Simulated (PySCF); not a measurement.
# One shape, several levels: CH5GaO (SMILES C[O][GaH2])

Wanted: a comparison of 3 runs (wB97X/cc-pVDZ, RPA@PBE/cc-pVDZ, SCS-MP2/cc-pVDZ) of CH5GaO. Input form: a Python script.

The results are computed with PySCF 2.14.0.

## (1) The system as given

The species is CH5GaO (8 atoms), typed as a singlet with charge 0. SMILES: `C[O][GaH2]`. Geometry: relaxed at PBE0-D4/def2-TZVP.

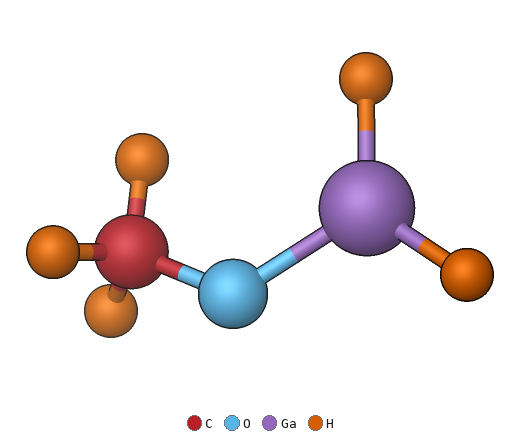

Viewed from a chosen angle; carbon red, oxygen blue, gallium purple, hydrogen orange.

## (2) A single-point energy at wB97X/cc-pVDZ (run 1)

Input file calc.py:

```python
from pyscf import gto, dft

molecule = gto.M(
    atom='''
C     -0.616800     0.972600    -0.422900
O     -0.705300    -0.273500     0.213500
Ga     0.703200    -1.302000     0.579300
H     -1.200200     0.962000    -1.350600
H      0.414200     1.256200    -0.676600
H     -1.030600     1.754200     0.224300
H      2.093900    -0.732800     0.142900
H      0.341700    -2.636700     1.290100
''',
    spin=0,
    max_memory=1860,
    basis='cc-pvdz',
    verbose=3,
)

myscf = dft.RKS(molecule, xc='wb97x')
myscf.conv_tol = 1e-10
myscf.grids.level = 5
myscf.kernel()
if not myscf.converged:
    myscf = myscf.newton().run(myscf.mo_coeff, myscf.mo_occ)

energy = myscf.e_tot
print(f'total energy: {energy:.8f} hartree')
```

Started as:

```sh
$ OMP_NUM_THREADS=1 python calc.py
```

What it wrote:

```text
converged SCF energy = -2041.17060370705
total energy: -2041.17060371 hartree
```

It took 21 s on 1 thread of Intel Xeon Platinum 8375C at 2.90GHz (Ice Lake), shared host; peak memory 0.41 GiB.

## (3) The energy at RPA@PBE/cc-pVDZ (run 2)

Input file run.py:

```python
from pyscf import gto, dft
from pyscf.gw.rpa import RPA

molecule = gto.Mole()
molecule.atom = '''
C   -0.616800   0.972600  -0.422900
O   -0.705300  -0.273500   0.213500
Ga   0.703200  -1.302000   0.579300
H   -1.200200   0.962000  -1.350600
H    0.414200   1.256200  -0.676600
H   -1.030600   1.754200   0.224300
H    2.093900  -0.732800   0.142900
H    0.341700  -2.636700   1.290100
'''
molecule.max_memory = 1860
molecule.basis = 'cc-pvdz'
molecule.charge = 0
molecule.verbose = 3
molecule.build()

myscf = dft.RKS(molecule, xc='pbe')
myscf.grids.level = 5
myscf.conv_tol = 1e-10
myscf.kernel()
if not myscf.converged:
    myscf = myscf.newton().run(myscf.mo_coeff, myscf.mo_occ)

rpa = RPA(myscf, frozen=11)
rpa.kernel()
e_exx = myscf.to_hf().energy_tot(myscf.make_rdm1())
e_tot = e_exx + rpa.e_corr
print('Final energy', e_tot)
```

Started as:

```sh
$ OMP_NUM_THREADS=1 python run.py
```

What it wrote:

```text
converged SCF energy = -2040.71606570455
E(RPA) = -2039.73145303486  E_corr = -0.717653273114903  E_hf = -2039.01379976175
Final energy -2039.5295963673198
```

It took 15 s on 1 thread of Intel Xeon Platinum 8375C at 2.90GHz (Ice Lake), shared host; peak memory 0.41 GiB.

## (4) A single-point energy at SCS-MP2/cc-pVDZ (run 3)

Input file job.py:

```python
from pyscf import gto, scf, mp

mol = gto.M(
    atom='''
C   -0.616800   0.972600  -0.422900
O   -0.705300  -0.273500   0.213500
Ga   0.703200  -1.302000   0.579300
H   -1.200200   0.962000  -1.350600
H    0.414200   1.256200  -0.676600
H   -1.030600   1.754200   0.224300
H    2.093900  -0.732800   0.142900
H    0.341700  -2.636700   1.290100
''',
    max_memory=1860,
    basis='cc-pvdz',
    spin=0,
    verbose=3,
    charge=0,
)

calc0 = scf.RHF(mol)
calc0.conv_tol = 1e-10
calc0.kernel()
if not calc0.converged:
    calc0 = calc0.newton().run(calc0.mo_coeff, calc0.mo_occ)

pt = mp.MP2(calc0, frozen=11).run()
e_tot = calc0.e_tot + 1.2 * pt.e_corr_os + pt.e_corr_ss / 3
print('E = %.10f Eh' % e_tot)
```

Started as:

```sh
$ OMP_NUM_THREADS=1 python job.py
```

What it wrote:

```text
converged SCF energy = -2038.85725298301
E(RMP2) = -2039.27899514584  E_corr = -0.421742162824695
E(SCS-RMP2) = -2039.27857497938  E_corr = -0.421321996369178
E = -2039.2785749794 Eh
```

Run time: 2 s. Hardware: 1 thread of Intel Xeon Platinum 8375C at 2.90GHz (Ice Lake), shared host; peak memory 0.17 GiB.

## (5) The series

```
run            level  frozen core orbitals  integration grid   energy (Eh)  dipole moment (D) of the reference  HOMO energy (eV)  LUMO energy (eV)  wall time
  1    wB97X/cc-pVDZ                     –                 5  -2041.170604                                1.15            -10.14              0.80       21 s
  2  RPA@PBE/cc-pVDZ                    11                 5  -2039.529596                                0.97             -6.27             -1.88       15 s
  3  SCS-MP2/cc-pVDZ                    11                 –  -2039.278575                                1.41            -11.50              1.56        2 s
```

## (6) Summary of results

| quantity | value |
| --- | --- |
| run 3: total energy | -2039.27857 Eh |
| run 3: dipole moment (Hartree–Fock density) | 1.41 D |
| run 3: HOMO energy (Hartree–Fock orbitals) | -11.50 eV |
| run 3: LUMO energy (Hartree–Fock orbitals) | 1.56 eV |
| run 3: HOMO–LUMO gap (Hartree–Fock orbitals) | 13.06 eV |
| run 3: correlation energy (11 core orbitals frozen) | -421.3 mEh |

All runs together took 39 s, the longest 21 s.
